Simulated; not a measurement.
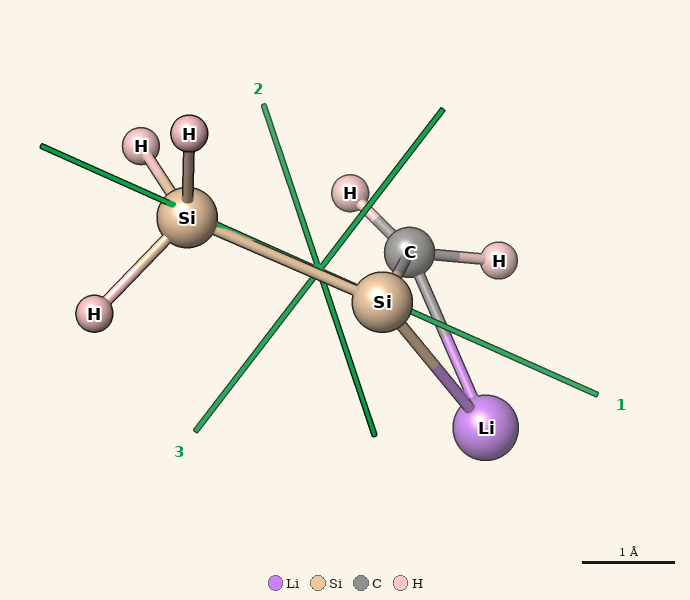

The three principal axes of inertia are drawn and numbered. Depth is shown by fading: the farther an atom, the more it takes the colour of the background. The computed structure is the end point of a PBE0-D4/def2-TZVP optimisation. No frequency run is at hand to confirm it as a minimum. Masses are those of the most abundant isotopes; constants are for the rigid equilibrium geometry.

Question: Which line is the a axis (least moment of inertia), which b and which c?

Answer: a is line 1, b is line 2, c is line 3; the moments are 39.7, 191, 213 u Å².

Question: What kind of rotor is it, and what are its rotational constants in GHz?

Answer: An asymmetric top (C1): A = 12.7, B = 2.64, C = 2.37 GHz. Ray's parameter κ is −0.95, close to the prolate limit.

Cost: the PBE0-D4/def2-TZVP run behind this (9 atoms in its input) took 38 s of wall time on 2 threads of Arm Neoverse V1. The host was shared with other jobs. The program was a development build.
